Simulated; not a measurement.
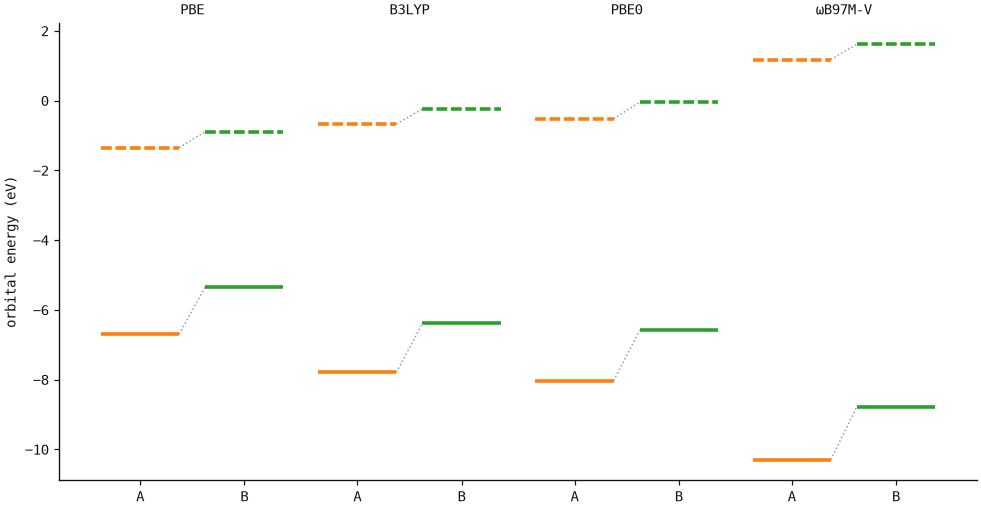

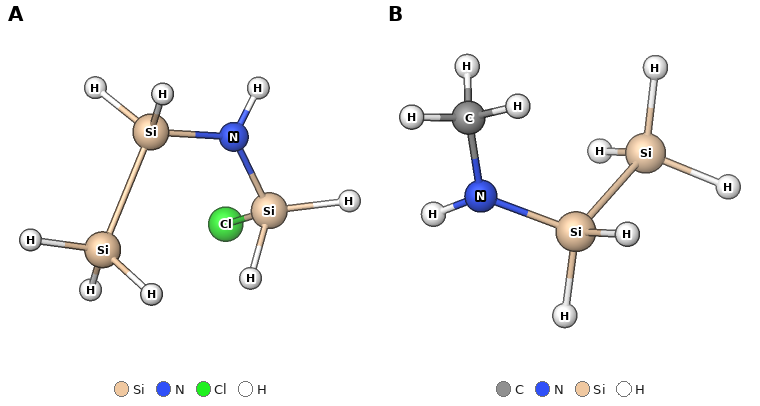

One change: A, Si₃NH₈Cl (SMILES [SiH3][SiH2]N[SiH2]Cl), becomes B, CH₉NSi₂ (SMILES CN[SiH2][SiH3]). SiH₂Cl (bound through Si) on N is replaced by CH₃. HOMO (solid) and LUMO (dashed) computed in def2-TZVPP at PBE0-D4/def2-TZVP geometries, both minima by their frequencies, gas phase. Empty levels above zero depend strongly on the basis.

### What does the change do to HOMO and LUMO?

PBE: the HOMO rises by 1.35 eV, the LUMO rises by 0.46 eV, and the separation goes from 5.35 to 4.45 eV. B3LYP: the HOMO rises by 1.40 eV, the LUMO rises by 0.43 eV, and the separation goes from 7.12 to 6.15 eV. PBE0: the HOMO rises by 1.44 eV, the LUMO rises by 0.47 eV, and the separation goes from 7.51 to 6.54 eV. ωB97M-V: the HOMO rises by 1.52 eV, the LUMO rises by 0.44 eV, and the separation goes from 11.47 to 10.40 eV.

### Do the functionals agree on the effect?

They agree on the direction for both levels; the HOMO shift lies between 1.35 and 1.52 eV and the LUMO shift between 0.43 and 0.47 eV, while the separations themselves differ by up to 6.1 eV between functionals.

Caveats: one conformer of each flexible molecule.
